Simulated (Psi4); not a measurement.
**SiHCl2OF (SMILES O[Si](F)(Cl)Cl): DSD-PBEP86/def2-SVP (density fitting for correlation)**

Aim: the vertical ionisation energy of SiHCl2OF at DSD-PBEP86/def2-SVP (density fitting for correlation), from 2 runs. 

Program for the calculation: Psi4 1.11.

### Step 1. The system as given

SiHCl2OF: 6 atoms, total charge 0, spin state singlet. SMILES: `O[Si](F)(Cl)Cl`. The shape is that of a PBE0-D4/def2-TZVP optimisation. This is one conformer, not always the lowest.

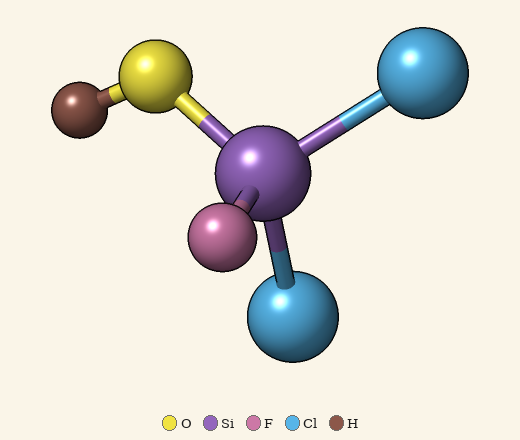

Viewed from a chosen angle; oxygen yellow, silicon purple, fluorine pink, chlorine blue, hydrogen brown.

### Step 2. The energy at DSD-PBEP86/def2-SVP (density fitting for correlation)

The input, job.inp:

```
memory 2200 MB

molecule m {
  0 1
  O     -0.95941395     0.85736874     2.12121757
  Si     0.41479488     0.02532233    -0.46751824
  F      2.99181440    -1.37326397     0.08390384
  Cl    -1.74100468    -2.40543238    -2.49368259
  Cl     1.16785075     3.18210982    -2.44625047
  H     -1.79448393    -0.40723598     3.11521352
  units au
  symmetry c1
  no_reorient
  no_com
}

set {
  basis def2-SVP
  reference rks
  puream true
  e_convergence 1e-09
  d_convergence 1e-08
  scf_type pk
  dft_radial_points 99
  dft_spherical_points 590
  num_frozen_docc 17
}

E, wfn = energy('dsd-pbep86', return_wfn=True)
print_variables()
```

Run with:

```sh
$ psi4 -n 1 job.inp job.out
```

job.out:

```text
[...]
  Running in c1 symmetry.
[...]
  Nuclear repulsion =  382.547113833674928
[...]
  Multiplicity = 1
[...]
  Nalpha       = 33
  Nbeta        = 33
[...]
    Number of basis functions: 87
[...]
   @RKS iter   1: -1383.50059986485348   -2.88630e-01   6.26888e-03 ADIIS/DIIS
[...]
   @RKS iter  11: -1383.61491165244252   -3.86535e-12   4.63777e-09 DIIS
[...]
    Orbital Energies [Eh]
    ---------------------
    Doubly Occupied:
       1A   -103.661946     2A   -103.658980     3A    -67.975823
       4A    -25.747149     5A    -20.099844     6A    -10.200412
       7A    -10.197646     8A     -7.771911     9A     -7.769221
      10A     -7.768006    11A     -7.767884    12A     -7.765132
      13A     -7.765077    14A     -5.969730    15A     -4.165649
      16A     -4.165388    17A     -4.164717    18A     -1.461648
      19A     -1.261749    20A     -1.046679    21A     -1.022352
      22A     -0.738488    23A     -0.681015    24A     -0.627070
      25A     -0.624942    26A     -0.580188    27A     -0.540475
      28A     -0.509557    29A     -0.498308    30A     -0.465891
      31A     -0.450287    32A     -0.440761    33A     -0.430964
[...]
  @RKS Final Energy: -1383.61491165244252
   => Energetics <=
    Nuclear Repulsion Energy =            382.5471138336749277
    One-Electron Energy =               -2676.7956611632312161
    Two-Electron Energy =                 938.1557857029080196
    DFT Exchange-Correlation Energy =     -27.5221500257939624
    Empirical Dispersion Energy =           0.0000000000000000
    VV10 Nonlocal Energy =                  0.0000000000000000
    Total Energy =                      -1383.6149116524425153
[...]
 Multipole Moments:
 ------------------------------------------------------------------------------------
     Multipole            Electronic (a.u.)      Nuclear  (a.u.)        Total (a.u.)
 ------------------------------------------------------------------------------------
 L = 1.  Multiply by 2.5417464519 to convert [e a0] to [Debye]
 Dipole X            :        -14.0328185           13.5200456           -0.5127730
 Dipole Y            :         -7.9875001            7.6503673           -0.3371328
 Dipole Z            :         70.1664682          -69.6840287            0.4824394
 Magnitude           :                                                    0.7806039
[...]
```

Wall time 6.6 s (1 thread of Intel Xeon 6975P-C (Granite Rapids), shared host); peak memory 0.93 GiB.

### Step 3. The doublet cation, same level

The input, cl2fhosi.xyz:

```xyz
6
Cl2FHOSi
O     -0.507700     0.453700     1.122500
Si     0.219500     0.013400    -0.247400
F      1.583200    -0.726700     0.044400
Cl    -0.921300    -1.272900    -1.319600
Cl     0.618000     1.683900    -1.294500
H     -0.949600    -0.215500     1.648500
```

The input, run_ase.py:

```python
import numpy as np
from ase.calculators.psi4 import Psi4
from ase.io import read

a = read('cl2fhosi.xyz')
calc = Psi4(atoms=a, method='dsd-pbep86', basis='def2-SVP', memory='2200MB', num_threads=1, charge=1, multiplicity=2, label='psi4-calc', reference='uks')
calc.psi4.set_options({'puream': True, 'e_convergence': 1e-09, 'd_convergence': 1e-08, 'scf_type': 'pk', 'dft_radial_points': 99, 'dft_spherical_points': 590, 'num_frozen_docc': 17, 'maxiter': 100})
a.calc = calc

print(f'energy: {a.get_potential_energy():.6f} eV')
```

Run with:

```sh
$ python run_ase.py
```

psi4-calc.dat:

```text
[...]
  Running in c1 symmetry.
[...]
  Nuclear repulsion =  382.547113407934091
[...]
  Multiplicity = 2
[...]
  Nalpha       = 33
  Nbeta        = 32
[...]
    Number of basis functions: 87
[...]
   @UKS iter   1: -1383.03245145072015    1.79519e-01   6.48716e-03 ADIIS/DIIS
[...]
   @UKS iter  31: -1383.16928674532755   -1.56888e-11   4.37977e-09 DIIS
[...]
   @S^2 Observed:                7.670772965E-01
[...]
    Orbital Energies [Eh]
    ---------------------
    Alpha Occupied:
       1A   -104.018527     2A   -103.920896     3A    -68.201411
       4A    -25.944666     5A    -20.291087     6A    -10.554430
       7A    -10.457057     8A     -8.137273     9A     -8.120969
      10A     -8.117005    11A     -8.032213    12A     -8.025594
      13A     -8.022222    14A     -6.196640    15A     -4.393407
      16A     -4.391660    17A     -4.390789    18A     -1.656183
      19A     -1.451498    20A     -1.378198    21A     -1.282581
      22A     -0.950255    23A     -0.876496    24A     -0.854894
      25A     -0.837245    26A     -0.807672    27A     -0.791508
      28A     -0.771678    29A     -0.756835    30A     -0.724107
      31A     -0.696202    32A     -0.694519    33A     -0.667008
[...]
  @UKS Final Energy: -1383.16928674532755
   => Energetics <=
    Nuclear Repulsion Energy =            382.5471134079340914
    One-Electron Energy =               -2660.2605215011080873
    Two-Electron Energy =                 921.9477102562027540
    DFT Exchange-Correlation Energy =     -27.4035889083558644
    Empirical Dispersion Energy =           0.0000000000000000
    VV10 Nonlocal Energy =                  0.0000000000000000
    Total Energy =                      -1383.1692867453273266
  UHF NO Occupations:
  HONO-2 :   31  A 1.9986813
  HONO-1 :   32  A 1.9931663
[...]
 Multipole Moments:
 ------------------------------------------------------------------------------------
     Multipole            Electronic (a.u.)      Nuclear  (a.u.)        Total (a.u.)
 ------------------------------------------------------------------------------------
 L = 1.  Multiply by 2.5417464519 to convert [e a0] to [Debye]
 Dipole X            :          1.3858950           -1.8802317           -0.4943367
 Dipole Y            :          0.4254887            0.2176149            0.6431036
 Dipole Z            :         -3.1902213            2.8439366           -0.3462847
 Magnitude           :                                                    0.8819660
[...]
```

Standard output:

```text
energy: -37648.169311 eV
```

Run time: 20 s. Hardware: 1 thread of Intel Xeon 6975P-C (Granite Rapids), shared host; peak memory 0.94 GiB.

### Step 4. Summary of results

At DSD-PBEP86/def2-SVP (density fitting for correlation), 17 core orbitals frozen:

| quantity | value |
| --- | --- |
| singlet SiHCl2OF: total energy | -1383.99154 Eh |
| singlet SiHCl2OF: HOMO energy (SCF part's orbitals) | -11.73 eV |
| singlet SiHCl2OF: LUMO energy (SCF part's orbitals) | 2.83 eV |
| singlet SiHCl2OF: HOMO–LUMO gap (SCF part's orbitals) | 14.55 eV |
| doublet cation: total energy | -1383.54471 Eh |
| doublet cation: HOMO energy (SCF part's orbitals) (highest over α and β) | -17.41 eV |
| doublet cation: LUMO energy (SCF part's orbitals) (lowest over α and β) | -12.47 eV |
| doublet cation: ⟨S²⟩ | 0.767 |
| vertical ionisation energy (to the doublet cation) | 12.159 eV |

The vertical ionisation energy comes to 12.16 eV (1173 kJ/mol). −ε(HOMO) before ionisation, 11.73 eV, is 0.43 eV below this ionisation energy. With no_com the log's rotational constants are taken about the origin, not the centre of mass, so they aren't the molecule's.
